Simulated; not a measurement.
# Ionisation energy of four layers of In₂S₂

Four layers of In₂S₂ between vacuum on both sides (PBE-D3(BJ), 12 × 12 k-points in the plane). The curve is the electrostatic potential energy of an electron, averaged over planes parallel to the surface; zero is the valence edge.

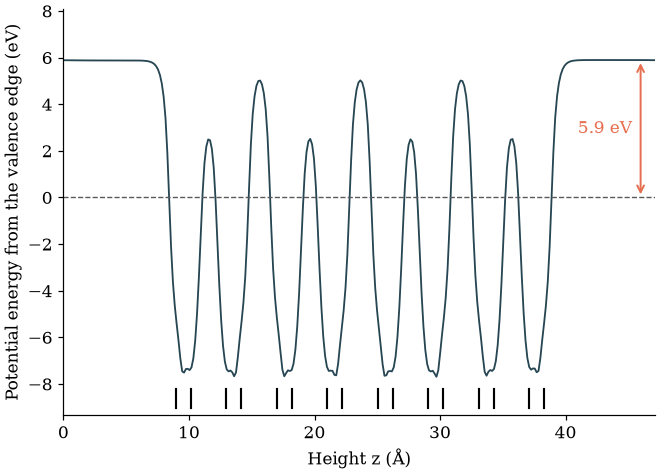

Away from the layers the potential is flat, and its height above the valence edge is the ionisation energy: 5.9 eV on both faces. The ticks at the foot mark the 16 atomic layers, 29.3 Å from the first to the last. Near the atoms the curve depends on how their cores are smoothed; only its flat parts count here. PBE puts the valence edge too high as a rule, so measured ionisation energies tend to be larger. Whether such a sheet can be made isn't tested here.

Unless a measurement is named, the values are calculated.

The run (SCF, bands and DOS, PBE-D3(BJ), InS, 16 atoms, k-mesh 12×12×1, cutoff 420 eV) took 54 s on 4 threads of AMD EPYC 9R14 (Zen 4), shared host.
